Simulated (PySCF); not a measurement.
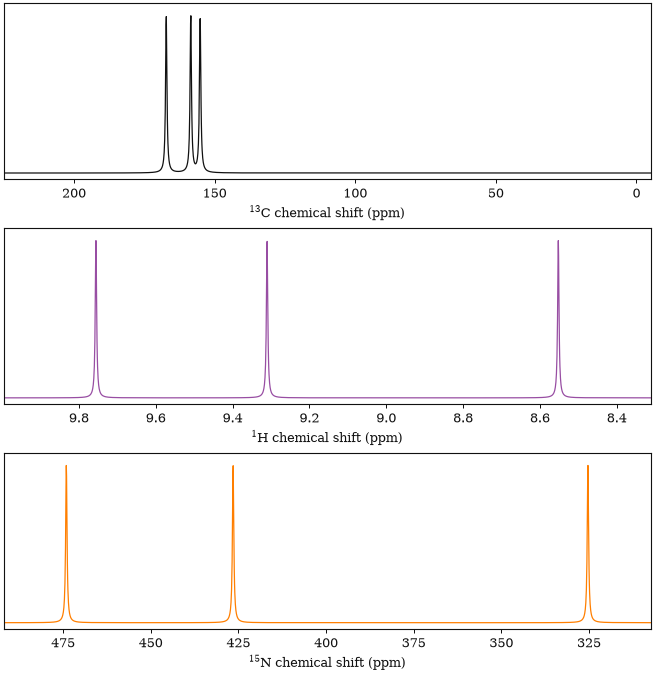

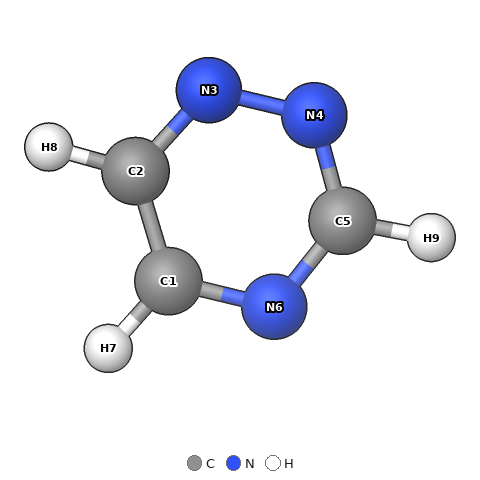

Spectrum and numbered structure of C₃H₃N₃ (1,2,4-triazine), SMILES c1cnncn1. GIAO shifts, WP04/pcSseg-1 (IEF-PCM chloroform) with PySCF, at a PBE0-D3(BJ)/def2-SVP geometry (no frequency check), against TMS for ¹³C, TMS for ¹H and NH₃ for ¹⁵N computed at the same level (¹⁵N: a single molecule, while the usual scales start at liquid NH₃ or nitromethane; multiply bonded nitrogen can come out tens of ppm too deshielded). fully decoupled, line heights follow the number of nuclei, widths are arbitrary (no quadrupolar broadening); values of one conformer, averaged over methyl-type rotors and exact or near symmetry.

> Which atoms give which ¹³C line?

```tsv
δ (ppm)	nuclei	atoms
167.2	1	C5
158.5	1	C2
155.2	1	C1
```

> Which atoms give which ¹H line?

| δ (ppm) | nuclei | atoms |
| --- | --- | --- |
| 9.76 | 1 | H9 |
| 9.31 | 1 | H8 |
| 8.55 | 1 | H7 |

> Assign the ¹⁵N signals to the numbered atoms.

```csv
δ (ppm),nuclei,atoms
474.1,1,N3
426.5,1,N4
325.3,1,N6
```

Timing: the WP04/pcSseg-1 NMR shielding run behind this (9 atoms in its input) took 6.4 s (wall time) on one thread of AMD EPYC 7B13, with a peak memory of 0.58 GiB. The host was shared, so the time is rough.
